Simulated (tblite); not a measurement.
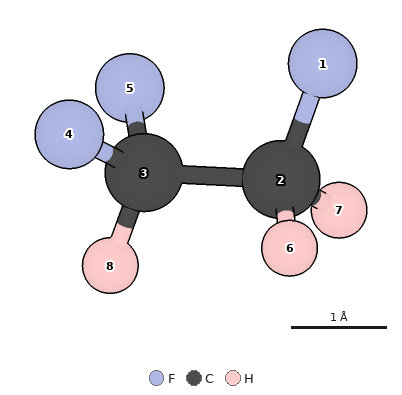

Fig. 1: The input geometry (ball-and-stick view, seen at a tilt; atoms are numbered from 1 in the order of the input). Bond lengths as drawn: C–C 1.51 Å, C–F 1.35 to 1.37 Å and C–H 1.09 to 1.10 Å.

# Energy and gradient calculation, with input and output: C$_{2}$H$_{3}$F$_{3}$

C$_{2}$H$_{3}$F$_{3}$, SMILES FCC(F)F, computed with GFN1-xTB, U-SCC (tblite 0.8.0).

The geometry comes from this level: PBE0-D4/def2-TZVP.

The input (job.py)
```python
# GFN1-xTB energy and gradient
import json
import numpy as np
from tblite.interface import Calculator

symbols = ["F", "C", "C", "F", "F", "H", "H", "H"]
numbers = np.array([9, 6, 6, 9, 9, 1, 1, 1])
positions = np.array([  # bohr
    [-1.863081, 2.756166, 0.095998],
    [0.166107, 1.282557, 0.717718],
    [-0.013984, -1.266494, -0.539895],
    [-2.147107, -2.477620, 0.178768],
    [-0.084471, -1.014027, -3.082710],
    [0.211838, 1.019885, 2.768260],
    [1.901442, 2.219105, 0.095809],
    [1.611558, -2.454187, -0.044975],
])

calculator = Calculator("GFN1-xTB", numbers, positions, charge=0, uhf=0)
calculator.set("verbosity", 0)
calculator.set("accuracy", 0.1)
calculator.add("spin-polarization", 1.0)
wfn = calculator.singlepoint()

print(f"Total energy: {wfn.get('energy'):.8f} Eh")
eps = np.atleast_2d(wfn.get("orbital-energies")) * 27.211386
occ = np.atleast_2d(wfn.get("orbital-occupations"))
filled = occ.sum(axis=0) if eps.shape[0] == 1 else occ[0]
homo = np.nonzero(filled > 0.5)[0].max()
print("  MO   occupation   energy/eV")
for i in range(max(0, homo - 4), min(eps.shape[1], homo + 5)):
    print(f"{i + 1:4d} {filled[i]:10.4f} {eps[0, i]:12.4f}")
mu = wfn.get("dipole") * 2.541746
print(f"Dipole moment: {np.linalg.norm(mu):.4f} D, components " + " ".join(f"{c:.4f}" for c in mu))
q = wfn.get("charges")
g = wfn.get("gradient")
print("atom     charge      dE/dx        dE/dy        dE/dz   (Eh/bohr)")
for i, s in enumerate(symbols):
    print(f"{s:<2}{i + 1:<3} {q[i]:9.4f} {g[i, 0]:12.7f} {g[i, 1]:12.7f} {g[i, 2]:12.7f}")
print(f"gradient norm {np.linalg.norm(g):.6f} Eh/bohr")
out = {k: np.asarray(wfn.get(k)).tolist() for k in ("energy", "gradient", "charges", "dipole", "orbital-energies", "orbital-occupations")}
out.update(symbols=symbols, positions=(positions * 0.529177210903).tolist())
json.dump(out, open("results.json", "w"))
```

Launched with:
```bash
python job.py
```

Output
```
Total energy: -21.27064499 Eh
  MO   occupation   energy/eV
  12     1.0000     -15.3516
  13     1.0000     -15.0514
  14     1.0000     -14.6256
  15     1.0000     -14.1109
  16     1.0000     -13.5648
  17     0.0000      -4.2717
  18     0.0000      -3.8527
  19     0.0000      -3.1455
  20     0.0000      -2.0320
Dipole moment: 4.0641 D, components 3.4859 -0.3085 2.0665
atom     charge      dE/dx        dE/dy        dE/dz   (Eh/bohr)
F 1     -0.2570   -0.0061679    0.0031102   -0.0025062
C 2      0.1885    0.0020481   -0.0063650   -0.0016064
C 3      0.4312    0.0070476    0.0050682    0.0067941
F 4     -0.2553   -0.0042706   -0.0015455    0.0009156
F 5     -0.2554   -0.0008648    0.0008777   -0.0045157
H 6      0.0510    0.0024662   -0.0018109   -0.0010084
H 7      0.0510    0.0010458   -0.0028077    0.0011968
H 8      0.0459   -0.0013044    0.0034731    0.0007301
gradient norm 0.017357 Eh/bohr
```

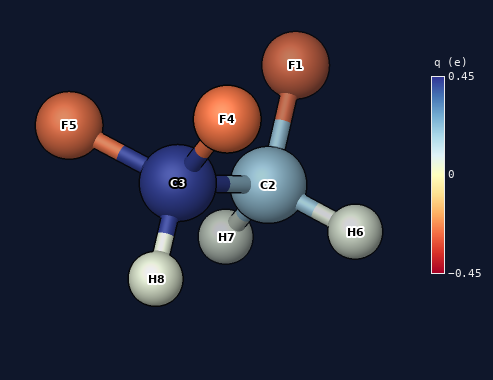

Fig. 2: Mulliken charges, as the colour of each atom (ball-and-stick view, seen at a tilt; atoms are numbered from 1 in the order of the input). By element: F −0.26, C +0.19 to +0.43 and H +0.05 e.

Key numbers

| quantity | value |
| --- | --- |
| outcome | converged |
| total energy | −21.270645 hartree |
| basis functions | 26 |
| largest force | 0.567 eV/Å |
| HOMO | −13.56 eV |
| LUMO | −4.27 eV |
| dipole moment | 4.06 D |
| hardware | 1 thread of Intel Xeon @ 2.70GHz, 189 GiB of memory available, shared host |
| peak memory | 0.067 GiB |

Timing: the tblite run behind this (8 atoms in its input) needed 0.17 s on one thread of Intel Xeon at 2.7 GHz. The machine was shared, so the time is rough.
